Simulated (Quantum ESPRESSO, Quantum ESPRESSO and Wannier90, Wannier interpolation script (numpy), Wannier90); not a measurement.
**Berry curvature and Hall response of 1T MoFCl monolayer**

Aim: the intrinsic anomalous Hall and Nernst conductivities of 1T MoFCl monolayer, and how far they are converged.

Main program and level: Quantum ESPRESSO and Wannier90; PBE with U = 2 eV on Mo, plane waves, spinors with spin–orbit coupling; Wannier interpolation.

**1. Set-up**

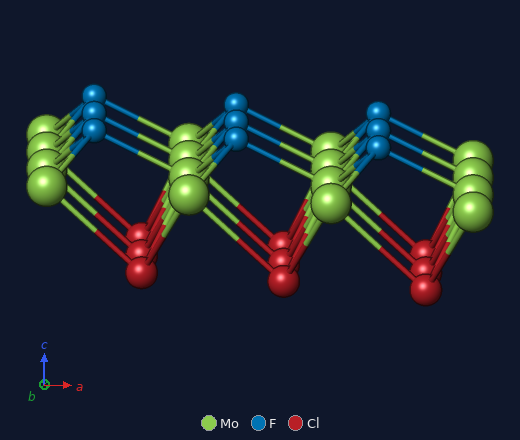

The cell as given, nearly edge on (molybdenum green, fluorine blue, chlorine red). 3×3×1 cells are drawn. Some periodic images of atoms are drawn too.

The cell holds 3 atoms: 1 Mo, 1 F and 1 Cl. Cell: a = 3.204 Å, b = 3.204 Å, c = 15.620 Å, α = 90.0°, β = 90.0°, γ = 120.0°. own sheet built from covalent radii, 13 A of vacuum; start for a relaxation. Vacuum lies along c.

Coordinates:

```cif
data_structure
_symmetry_space_group_name_H-M 'P 1'
_symmetry_Int_Tables_number 1
_cell_length_a 3.2036
_cell_length_b 3.2036
_cell_length_c 15.6200
_cell_angle_alpha 90.000
_cell_angle_beta 90.000
_cell_angle_gamma 120.000
_cell_volume 138.83
loop_
_atom_site_label
_atom_site_type_symbol
_atom_site_fract_x
_atom_site_fract_y
_atom_site_fract_z
_atom_site_occupancy
Mo1 Mo 0.00000 0.00000 0.51644 1
F2 F 0.33333 0.66667 0.57563 1
Cl3 Cl 0.66667 0.33333 0.40793 1
```

 

**2. Coarse relaxation**

The built sheet is only a guess, so atoms and in-plane cell are relaxed first, cheaply: no spin–orbit coupling and a coarse mesh. The height of the cell is held.

Contents of relax.in:

```
&control
  calculation = 'vc-relax', prefix = 'w', outdir = './tmp', pseudo_dir = './pseudo', forc_conv_thr = 2e-03, etot_conv_thr = 1e-5, nstep = 45
/
&system
  ibrav = 0, nat = 3, ntyp = 3
  ecutwfc = 76
  occupations = 'smearing', smearing = 'fd', degauss = 0.003675
  nspin = 2
  starting_magnetization(1) = 0.214
/
&electrons
  conv_thr = 1e-09, mixing_beta = 0.4, electron_maxstep = 100
/
&ions
/
&cell
  cell_dofree = '2Dxy', press_conv_thr = 2.0
/
CELL_PARAMETERS angstrom
 3.2036200000 0.0000000000 0.0000000000
 -1.6018100000 2.7744160000 0.0000000000
 0.0000000000 0.0000000000 15.6200000000
ATOMIC_SPECIES
 Mo 1.0 Mo.upf
 F 1.0 F.upf
 Cl 1.0 Cl.upf
ATOMIC_POSITIONS crystal
 Mo 0.0000000000 0.0000000000 0.5164421300
 F 0.3333333300 0.6666666700 0.5756303200
 Cl 0.6666666700 0.3333333300 0.4079275500
K_POINTS automatic
 6 6 1 0 0 0
HUBBARD ortho-atomic
 U Mo-4d 2.0
```

Run with:

```console
> OMP_NUM_THREADS=1 mpirun -n 4 pw.x -nk 4 -in relax.in > relax.out
```

The log of the run:

```text
[excerpt: banner, timings and solver notes left out]
Program PWSCF v.7.5 starts
     bravais-lattice index     =            0
     lattice parameter (alat)  =       6.0540  a.u.
     unit-cell volume          =     936.8935 (a.u.)^3
     number of atoms/cell      =            3
     number of atomic types    =            3
     number of electrons       =        28.00
     number of Kohn-Sham states=           18
[...]
Called by h_psi:
                                        0.00s GPU  (    2504 calls)
     General routines
     Parallel routines
     Hubbard U routines
=------------------------------------------------------------------------------=
   JOB DONE.
=------------------------------------------------------------------------------=
=------------------------------------------------------------------------------=
   JOB DONE.
=------------------------------------------------------------------------------=
[key lines of the parts left out:]
!    total energy              =    -222.55011077 Ry
total magnetization       =     2.00 Bohr mag/cell
the Fermi energy is     1.0186 ev
convergence has been achieved in  16 iterations
```

Elapsed: 4.7 min, on 4 MPI ranks of Arm Neoverse V1, shared host; 19 min of CPU time.

Over 13 geometries the lattice constant goes from 3.204 to 3.348 Å and the thickness between the outer atoms from 2.62 to 2.70 Å; the total force ends at 0.0099 eV/Å.

**3. Relaxation**

A finer mesh and a tighter force limit carry the relaxation on; a new start also renews the basis for the changed cell.

Contents of relax.in:

```
&control
  calculation = 'vc-relax', prefix = 'w', outdir = './tmp', pseudo_dir = './pseudo', forc_conv_thr = 4e-04, etot_conv_thr = 1e-5, nstep = 45
/
&system
  ibrav = 0, nat = 3, ntyp = 3
  ecutwfc = 76
  occupations = 'smearing', smearing = 'fd', degauss = 0.003675
  nspin = 2
  starting_magnetization(1) = 0.214
/
&electrons
  conv_thr = 1e-09, mixing_beta = 0.4, electron_maxstep = 100
/
&ions
/
&cell
  cell_dofree = '2Dxy', press_conv_thr = 0.5
/
CELL_PARAMETERS angstrom
 3.3479386064 0.0000000000 0.0000000000
 -1.6739693032 2.8993998834 0.0000000000
 0.0000000000 0.0000000000 15.6200000000
ATOMIC_SPECIES
 Mo 1.0 Mo.upf
 F 1.0 F.upf
 Cl 1.0 Cl.upf
ATOMIC_POSITIONS crystal
 Mo -0.0000000000 -0.0000000000 0.5081398179
 F 0.3333333333 0.6666666667 0.5822652921
 Cl 0.6666666667 0.3333333333 0.4095948900
K_POINTS automatic
 8 8 1 0 0 0
HUBBARD ortho-atomic
 U Mo-4d 2.0
```

The log of the run:

```text
[excerpt: banner, timings and solver notes left out]
[banner, memory and clock lines left out]
     bravais-lattice index     =            0
     lattice parameter (alat)  =       6.3267  a.u.
     unit-cell volume          =    1023.2064 (a.u.)^3
     number of atoms/cell      =            3
     number of atomic types    =            3
     number of electrons       =        28.00
[...]
total   stress  (Ry/bohr**3)                   (kbar)     P=       -0.21
   0.00000083   0.00000000   0.00000000            0.12        0.00        0.00
  -0.00000000   0.00000083   0.00000000           -0.00        0.12        0.00
   0.00000000   0.00000000  -0.00000591            0.00        0.00       -0.87
     XML data file, charge density, pseudopotentials, collected wavefunctions
                                        0.00s GPU  (    2413 calls)
     Hubbard U routines
     Hubbard U routines
[key lines of the parts left out:]
!    total energy              =    -222.54982835 Ry
total magnetization       =     2.00 Bohr mag/cell
the Fermi energy is     0.8353 ev
convergence has been achieved in  16 iterations
```

Run time: 4.7 min. Hardware: 4 MPI ranks.

Over 11 geometries the lattice constant goes from 3.348 to 3.378 Å and the thickness between the outer atoms from 2.70 to 2.66 Å; the total force ends at 0.013 eV/Å.

**4. Self-consistent run**

Anomalous and spin Hall currents need spin–orbit coupling here, so the states are spinors from the start. The run fixes the density and the energy scale for the windows of the Wannier step. With the coupling on, the direction of the moments lowers the symmetry and decides which components may be finite.

Starting order: parallel moments, majority spin along (0.00, 0.00, 1.00).

Contents of scf.in:

```
&control
  calculation = 'scf', prefix = 'w', outdir = './tmp', pseudo_dir = './pseudo'
/
&system
  ibrav = 0, nat = 3, ntyp = 3
  ecutwfc = 71
  occupations = 'smearing', smearing = 'fd', degauss = 0.003675
  nbnd = 39
  noncolin = .true., lspinorb = .true.
  starting_magnetization(1) = 0.214, angle1(1) = 0.0000, angle2(1) = 0.0000
/
&electrons
  conv_thr = 1e-09, mixing_beta = 0.4, mixing_mode = 'plain', electron_maxstep = 100
/
CELL_PARAMETERS angstrom
 3.37795127 0.00000000 0.00000000
 -1.68897563 2.92539161 0.00000000
 0.00000000 0.00000000 15.62000000
ATOMIC_SPECIES
 Mo 1.0 Mo.upf
 F 1.0 F.upf
 Cl 1.0 Cl.upf
ATOMIC_POSITIONS crystal
 Mo 0.00000000 0.00000000 0.50807699
 F 0.33333333 0.66666667 0.58102464
 Cl 0.66666667 0.33333333 0.41089838
K_POINTS automatic
 7 7 1 0 0 0
HUBBARD ortho-atomic
 U Mo-4d 2.0
```

Run with:

```console
> OMP_NUM_THREADS=1 mpirun -n 4 pw.x -nk 4 -in scf.in > scf.out
```

The log of the run:

```text
[excerpt: banner, timings and solver notes left out]
[banner, memory and clock lines left out]
     bravais-lattice index     =            0
     lattice parameter (alat)  =       6.3834  a.u.
     unit-cell volume          =    1041.6337 (a.u.)^3
     number of atoms/cell      =            3
     number of atomic types    =            3
     number of electrons       =        28.00
     number of Kohn-Sham states=           39
     kinetic-energy cutoff     =      71.0000  Ry
     charge density cutoff     =     284.0000  Ry
     scf convergence threshold =      1.0E-09
     mixing beta               =       0.4000
     number of iterations used =            8  plain     mixing
     Exchange-correlation= PBE
                           (   1   4   3   4   0   0   0)
     Noncollinear calculation with spin-orbit
     Hubbard projectors: ortho-atomic
     Hubbard parameters of DFT+U (Dudarev formulation) in eV:
     U(Mo-4d) =  2.0000
     Internal variables: lda_plus_u =T, lda_plus_u_kind = 0
     Internal variables: orbital_resolved =F, hub_pot_fix =F, apply_U = F
     celldm(1)=   6.383403  celldm(2)=   0.000000  celldm(3)=   0.000000
     celldm(4)=   0.000000  celldm(5)=   0.000000  celldm(6)=   0.000000
     crystal axes: (cart. coord. in units of alat)
               a(1) = (   1.000000   0.000000   0.000000 )
               a(2) = (  -0.500000   0.866025   0.000000 )
               a(3) = (   0.000000   0.000000   4.624105 )
     reciprocal axes: (cart. coord. in units 2 pi/alat)
               b(1) = (  1.000000  0.577350 -0.000000 )
               b(2) = (  0.000000  1.154701  0.000000 )
               b(3) = (  0.000000 -0.000000  0.216258 )
     PseudoPot. # 1 for Mo read from file:
     ./pseudo/Mo.upf
     Pseudo is Norm-conserving + core correction, Zval = 14.0
     Generated using ONCVPSP code by D. R. Hamann
     PseudoPot. # 2 for F  read from file:
     ./pseudo/F.upf
     Pseudo is Norm-conserving + core correction, Zval =  7.0
     Generated using ONCVPSP code by D. R. Hamann
     PseudoPot. # 3 for Cl read from file:
     ./pseudo/Cl.upf
     Pseudo is Norm-conserving + core correction, Zval =  7.0
     Generated using ONCVPSP code by D. R. Hamann
     atomic species   valence    mass     pseudopotential
     Mo               14.00     1.00000     Mo( 1.00)
     F                 7.00     1.00000     F ( 1.00)
[... cut ...]
          k =-0.1429 0.2474 0.0000 ( 10571 PWs)   bands (ev):
   -61.3464 -60.1490 -36.8382 -36.6528 -34.6498 -34.2021 -33.8024 -33.4224
   -24.3208 -24.2450 -16.9790 -16.9343  -6.8847  -6.6742  -6.5781  -6.3286
    -6.2846  -6.1958  -5.7765  -5.5090  -4.8369  -4.7894  -4.7114  -4.4663
    -1.6555  -1.3768  -0.6788   0.2857   1.2784   1.9378   2.2085   2.2411
     2.6973   2.9486   3.8935   4.3550   5.2766   5.3749   5.7602
          k =-0.1429 0.4124 0.0000 ( 10513 PWs)   bands (ev):
   -61.3404 -60.1419 -36.8751 -36.6570 -34.7042 -34.2281 -33.7936 -33.4855
   -24.2807 -24.1999 -16.7411 -16.7068  -7.0765  -6.7488  -6.6195  -6.3967
    -6.2950  -6.1725  -6.0266  -5.7044  -5.1989  -5.0495  -5.0049  -4.8024
    -1.8815  -0.9834  -0.2646   0.2923   1.6071   2.1323   2.5645   2.7282
     2.9154   3.3479   5.1464   5.6187   6.2802   6.4119   6.9627
          k =-0.1429 0.5774 0.0000 ( 10476 PWs)   bands (ev):
   -61.3383 -60.1383 -36.8915 -36.6592 -34.7281 -34.2395 -33.7894 -33.5132
   -24.2638 -24.1814 -16.6259 -16.6001  -7.3891  -7.0083  -6.5724  -6.4093
    -6.1770  -6.0682  -5.9916  -5.7144  -5.3216  -5.1720  -5.1535  -4.9436
    -1.9985  -0.6516  -0.2373   0.2254   2.0601   2.2182   2.6991   2.9890
     3.0034   3.7414   5.7129   6.1345   6.3709   6.7891   7.8737
          k =-0.2857 0.4949 0.0000 ( 10496 PWs)   bands (ev):
   -61.3368 -60.1382 -36.8963 -36.6584 -34.7326 -34.2356 -33.7901 -33.5293
   -24.2612 -24.1717 -16.5976 -16.5763  -6.9277  -6.7693  -6.6780  -6.4573
    -6.3751  -6.2220  -5.8167  -5.7001  -5.6660  -5.4360  -5.2804  -5.1044
    -1.4392  -1.0760  -0.3272   0.8427   1.5530   1.9883   2.5645   2.7366
     3.1356   3.8792   6.2788   6.7824   7.3066   7.6138   7.8882
     the Fermi energy is     1.0455 ev
!    total energy              =    -222.53905448 Ry
     estimated scf accuracy    <          6.2E-10 Ry
     smearing contrib. (-TS)   =      -0.00004310 Ry
     internal energy E=F+TS    =    -222.53901138 Ry
     The total energy is F=E-TS. E is the sum of the following terms:
     one-electron contribution =    -869.36324208 Ry
     hartree contribution      =     437.72966000 Ry
     xc contribution           =     -40.67821214 Ry
     ewald contribution        =     249.68993798 Ry
     Hubbard energy            =       0.08284487 Ry
     total magnetization       =    -0.00    -0.00     2.00 Bohr mag/cell
     absolute magnetization    =     2.03 Bohr mag/cell
     convergence has been achieved in  21 iterations
     XML data file, charge density, pseudopotentials, collected wavefunctions
                                        0.00s GPU  (     308 calls)
     Hubbard U routines
Note: The following floating-point exceptions are signalling: IEEE_UNDERFLOW_FLAG
Note: The following floating-point exceptions are signalling: IEEE_UNDERFLOW_FLAG
Note: The following floating-point exceptions are signalling: IEEE_UNDERFLOW_FLAG
Note: The following floating-point exceptions are signalling: IEEE_UNDERFLOW_FLAG
Note: The following floating-point exceptions are signalling: IEEE_UNDERFLOW_FLAG
Note: The following floating-point exceptions are signalling: IEEE_UNDERFLOW_FLAG
Note: The following floating-point exceptions are signalling: IEEE_UNDERFLOW_FLAG
```

Elapsed: 1.8 min, on 4 MPI ranks.

Numbers from this step:

```yaml
fermi_energy: 1.046 eV
magnetization: 0, 0, 2 μB
absolute_magnetization: 2.03 μB
```

Spin moment in the sphere by atom:

```tsv
atom	x (μB)	y (μB)	z (μB)	size
Mo1	0.00	0.00	1.31	1.31
F2	0.00	0.00	0.03	0.03
Cl3	0.00	0.00	0.02	0.02
```

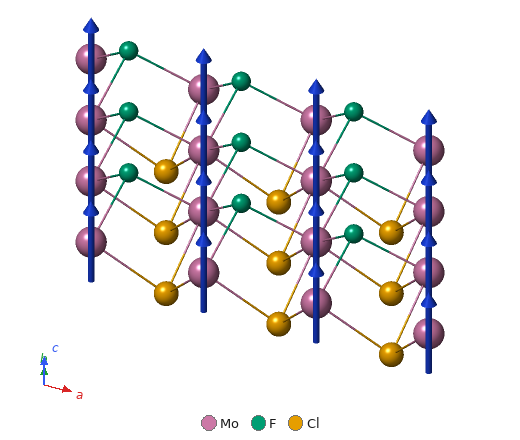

Spin moment in the sphere as arrows, the longest 1.31 μB. 3×3×1 cells are drawn. Some periodic images of atoms are drawn too.

The run ends ferromagnetic, in the typed pattern.

**5. Reference path**

A path that lies mostly off the mesh serves as the test of the interpolation.

Contents of bands.in:

```
&control
  calculation = 'bands', prefix = 'w', outdir = './tmp', pseudo_dir = './pseudo', verbosity = 'low'
/
&system
  ibrav = 0, nat = 3, ntyp = 3
  ecutwfc = 71
  occupations = 'smearing', smearing = 'fd', degauss = 0.003675
  nbnd = 39
  noncolin = .true., lspinorb = .true.
  starting_magnetization(1) = 0.214, angle1(1) = 0.0000, angle2(1) = 0.0000
/
&electrons
  conv_thr = 1e-09, mixing_beta = 0.4, mixing_mode = 'plain', electron_maxstep = 100, diago_full_acc = .true.
/
CELL_PARAMETERS angstrom
 3.37795127 0.00000000 0.00000000
 -1.68897563 2.92539161 0.00000000
 0.00000000 0.00000000 15.62000000
ATOMIC_SPECIES
 Mo 1.0 Mo.upf
 F 1.0 F.upf
 Cl 1.0 Cl.upf
ATOMIC_POSITIONS crystal
 Mo 0.00000000 0.00000000 0.50807699
 F 0.33333333 0.66666667 0.58102464
 Cl 0.66666667 0.33333333 0.41089838
K_POINTS crystal_b
4
 0.00000000 0.00000000 0.00000000 10
 0.50000000 0.00000000 0.00000000 10
 0.33333333 0.33333333 0.00000000 10
 0.00000000 0.00000000 0.00000000 10
HUBBARD ortho-atomic
 U Mo-4d 2.0
```

Run with:

```console
> OMP_NUM_THREADS=1 mpirun -n 4 pw.x -nk 4 -in bands.in > bands.out
```

The log of the run:

```text
[excerpt: banner, timings and solver notes left out]
[banner, memory and clock lines left out]
     bravais-lattice index     =            0
     lattice parameter (alat)  =       6.3834  a.u.
     unit-cell volume          =    1041.6337 (a.u.)^3
     number of atoms/cell      =            3
     number of atomic types    =            3
     number of electrons       =        28.00
     number of Kohn-Sham states=           39
     kinetic-energy cutoff     =      71.0000  Ry
     charge density cutoff     =     284.0000  Ry
     Exchange-correlation= PBE
[...]
2.3332   2.7126   2.9169   2.9818   4.2209   4.3035   4.6811
          k = 0.0000 0.0000 0.0000 ( 10633 PWs)   bands (ev):
   -61.3565 -60.1565 -36.7913 -36.6483 -34.5756 -34.1666 -33.8129 -33.3405
   -24.3800 -24.3107 -17.2552 -17.2079  -7.3552  -6.7088  -6.4455  -6.4408
    -6.2315  -6.2292  -5.1012  -5.0270  -4.1113  -4.0422  -4.0107  -3.9314
    -1.5739  -1.5730  -1.4709   0.1104   1.2876   1.4897   2.1157   2.2442
     2.2488   2.6393   2.9444   2.9750   4.1283   4.2054   4.6083
     XML data file, pseudopotentials, collected wavefunctions
                                        0.00s GPU  (     468 calls)
     Hubbard U routines
     Hubbard U routines
```

Elapsed: 2.2 min, on 4 MPI ranks.

**6. States on the Wannier mesh**

This interface needs every point of a uniform mesh, without symmetry, and many empty states for the outer window.

Contents of nscf.in:

```
&control
  calculation = 'nscf', prefix = 'w', outdir = './tmp', pseudo_dir = './pseudo', verbosity = 'low'
/
&system
  ibrav = 0, nat = 3, ntyp = 3
  ecutwfc = 71
  occupations = 'smearing', smearing = 'fd', degauss = 0.003675
  nbnd = 102
  noncolin = .true., lspinorb = .true.
  starting_magnetization(1) = 0.214, angle1(1) = 0.0000, angle2(1) = 0.0000
  nosym = .true., noinv = .true.
/
&electrons
  conv_thr = 1e-09, mixing_beta = 0.4, mixing_mode = 'plain', electron_maxstep = 100, diago_full_acc = .true.
/
CELL_PARAMETERS angstrom
 3.37795127 0.00000000 0.00000000
 -1.68897563 2.92539161 0.00000000
 0.00000000 0.00000000 15.62000000
ATOMIC_SPECIES
 Mo 1.0 Mo.upf
 F 1.0 F.upf
 Cl 1.0 Cl.upf
ATOMIC_POSITIONS crystal
 Mo 0.00000000 0.00000000 0.50807699
 F 0.33333333 0.66666667 0.58102464
 Cl 0.66666667 0.33333333 0.41089838
K_POINTS crystal
25
 0.0000000000 0.0000000000 0.0000000000 0.04000000
 0.0000000000 0.2000000000 0.0000000000 0.04000000
 0.0000000000 0.4000000000 0.0000000000 0.04000000
 ... (the rest of the uniform mesh)
HUBBARD ortho-atomic
 U Mo-4d 2.0
```

Run with:

```console
> OMP_NUM_THREADS=1 mpirun -n 4 pw.x -nk 4 -in nscf.in > nscf.out
```

The log of the run:

```text
[excerpt: banner, timings and solver notes left out]
[banner, memory and clock lines left out]
     bravais-lattice index     =            0
     lattice parameter (alat)  =       6.3834  a.u.
     unit-cell volume          =    1041.6337 (a.u.)^3
     number of atoms/cell      =            3
     number of atomic types    =            3
     number of electrons       =        28.00
     number of Kohn-Sham states=          102
     kinetic-energy cutoff     =      71.0000  Ry
     charge density cutoff     =     284.0000  Ry
[...]
13.8490  13.9340  14.3813  14.4852  14.7554  14.8119  15.3175  15.4957
    15.9193  16.0480  16.3636  16.4508  16.8828  16.9199  16.9867  17.0528
    17.6154  17.8202  18.4446  18.6681  18.8869  19.0759  19.3268  19.5330
    19.7554  19.9987  20.2598  20.3918  20.4827  20.7835  21.8821  22.0493
    22.1816  22.3745  22.4463  22.6686  22.6925  22.9084
     the Fermi energy is     0.9160 ev
     (compare with:     1.0455 eV, computed in scf)
     XML data file, pseudopotentials, collected wavefunctions
                                        0.00s GPU  (     511 calls)
     Hubbard U routines
     Hubbard U routines
```

Elapsed: 6.9 min, on 4 MPI ranks; 27 min of CPU time.

**7. Overlaps, projections and spin matrices**

Overlaps between neighbouring points give spreads and the position operator; the spin matrices serve the spin current.

Contents of pw2wan.in:

```
&inputpp
  outdir = './tmp', prefix = 'w', seedname = 'w'
  write_mmn = .true., write_amn = .true., write_spn = .true., spn_formatted = .true.
/
```

Run with:

```console
> OMP_NUM_THREADS=1 mpirun -n 4 pw2wannier90.x -in pw2wan.in > pw2wannier90.out
```

The log of the run:

```text
[excerpt: banner, timings and solver notes left out]
[banner, memory and clock lines left out]
     Reading nscf_save data
     ./tmp/w.save/
     IMPORTANT: XC functional enforced from input :
     Exchange-correlation= PBE
                           (   1   4   3   4   0   0   0)
     Any further DFT definition will be discarded
     Please, verify this is what you really want
     Reading collected, re-writing distributed wavefunctions
      Spin CASE ( non-collinear )
  Wannier mode is: standalone
  -----------------
  *** Reading nnkp
  -----------------
[...]
0.000000    0.000000    2.349415  2  1  1    1.000000
[... cut ...]
  *** Compute  A projections
  Number of local k points =       25
  AMN calculated
  ---------------
  *** Compute  M
  ---------------
  Number of local k points =       25
  MMN calculated
  ------------------
  *** Compute  Spin
  ------------------
  Number of local k points =       25
  SPIN calculated
  *** Orbital terms are not computed
  *** SHC terms are not computed
  ----------------
  *** Write bands
  ----------------
  *** Plot info is not printed
  *** Parity info is not printed
  ------------
  *** Stop pp
  ------------
     Internal routines:
     Internal routines:
```

It took 49 s on 4 MPI ranks.

(Part 1 of 3 ends here.)

[Logs and program files are shortened in this print: banners, set-up blocks, solver, clock and traceback lines can be left out without a mark of their own.]

[Logs are printed without paths, hosts, clocks, repeated set-up lines and the standing remarks that a program may print on its own settings, such as how far it seeks lower states.]

[Hosts, paths, dates, database ids (printed as entryN), source tags and the programs' standing remarks are cut or masked in the printed files.]

[Where a cell is said to come from a database of computed structures, the database is the Materials Project.]

[Lattice constants of own cells that a recipe calls measured were typed without a cited source.]
